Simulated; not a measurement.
H5NSi···PH3

Input file:

```
crystal:
  periodic: [false, false, false]
  atoms:
    - { symbol: Si, position_ang: [0.0, 0.0, 0.0] }
    - { symbol: H, position_ang: [0.0, 0.0, 1.81] }
    - { symbol: "N", position_ang: [1.7163, 0.0, -0.6061] }
    - { symbol: H, position_ang: [2.2145, -0.918, -0.7868] }
    - { symbol: H, position_ang: [2.2175, 0.918, -0.7783] }
    - { symbol: H, position_ang: [-0.6877, 1.1914, -0.4862] }
    - { symbol: H, position_ang: [-0.6877, -1.1914, -0.4862] }
    - { symbol: P, position_ang: [-2.3535, 0.0, 0.782] }
    - { symbol: H, position_ang: [-3.1199, -0.8853, -0.0213] }
    - { symbol: H, position_ang: [-2.4033, -0.4268, 2.1354] }
    - { symbol: H, position_ang: [-0.9491, 0.0, 1.8858] }
basis:
  gaussian: { orbitals: cc-pVDZ }
hamiltonian:
  xc: hf
relax:
  f_tol: 0.15
  max_steps: 25
  restrain:
    - { distance: [0, 7], at: 3.38, k: 30.0 }
    - { distance: [10, 1], at: 1.86, k: 30.0 }
    - { distance: [0, 1], at: 1.46, k: 30.0 }
    - { distance: [10, 7], at: 1.42, k: 30.0 }
output:
  orbitals: {}
```

Launched as:

```sh
dft run input.yaml --threads 1 --pin off --max-ram 2048MiB --backend cpu --events-out ev --progress --plain --runs-dir out
```

The fields are those of the run's last geometry, not of the input's.

Not at a stationary point (largest force 0.8 eV/Å).

All numbers below come from RHF/cc-pVDZ.

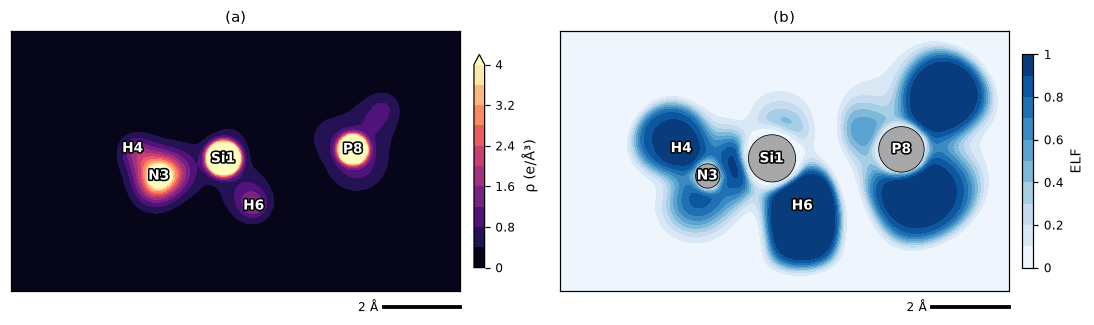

Figure 1. (a) total electron density; (b) ELF on the plane of atoms N3, Si1 and H6. Grey discs cover the atomic cores in the ELF map.

Read the bonding off the picture.

The plane passes through Si, N, H and P nuclei.
Si–N (1.74 Å): ρ is about 1 e/Å³ halfway; the ELF peaks at about 0.90 between the atoms, as expected for a polar covalent bond.
N–H (1.00 Å): ρ is about 2.8 e/Å³ halfway; the ELF climbs to about 1 towards the hydrogen, as it does in any bond to H: an ordinary covalent bond to hydrogen.
Si–H (1.48 Å): ρ at the midpoint is about 0.76 e/Å³; the ELF climbs to about 1 towards the hydrogen.
The ELF also peaks beside P8, away from the bonds: lone-pair regions.

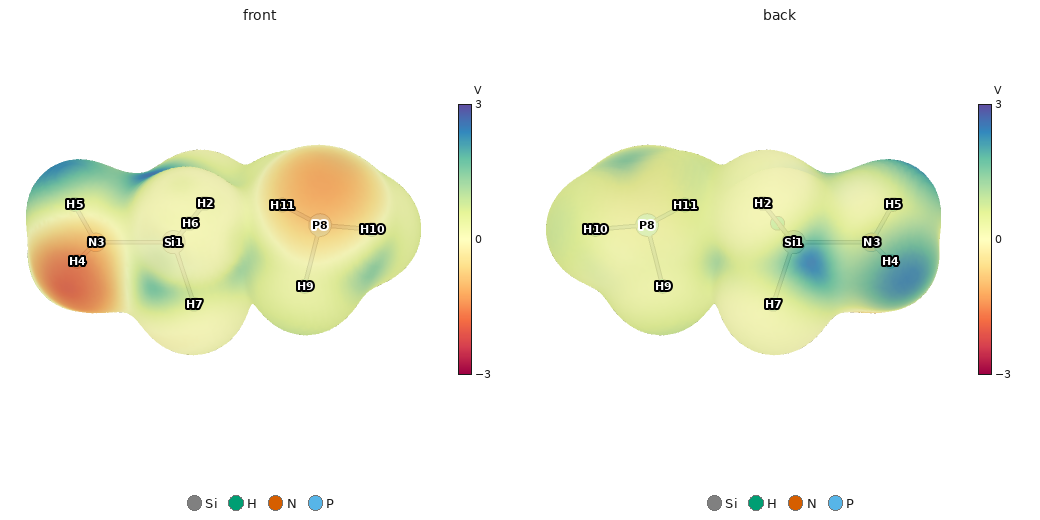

Figure 2. The molecular electrostatic potential painted on the density surface at 0.004 e/bohr³, seen from the front and from behind; the colour scale runs from red (negative) to blue (positive).

Where is the surface potential most negative and most positive?

The most negative region (about −1.8 V) lies over N3, the most positive (about +2.4 V) over Si1. N3 is a likely acceptor of a hydrogen bond.

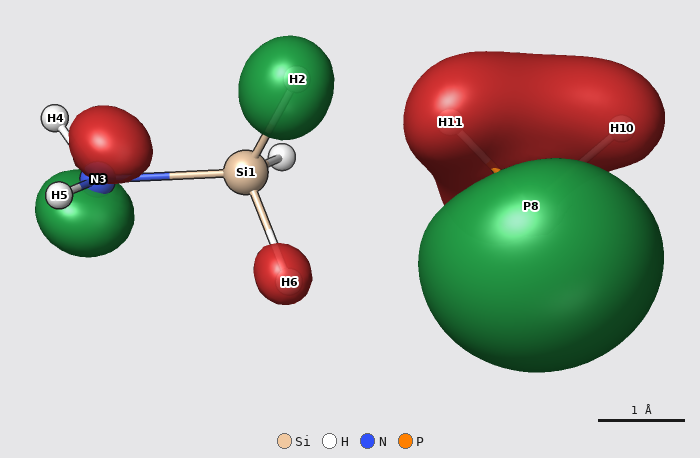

Figure 3. The HOMO at ±0.1 Å⁻³ᐟ² (green and red are the two phases), seen from one side.

Describe this orbital and give its energy.

By Hirshfeld shares it lies mainly on P8 (about 75 %); largely a lone pair of P8. Its energy is −10.13 eV.

Cost: the run behind this (11 atoms in its input) took 16 s of wall time on one thread of Arm Neoverse V2, with a peak memory of 0.17 GiB. The host was shared with other jobs. The program was a development build.
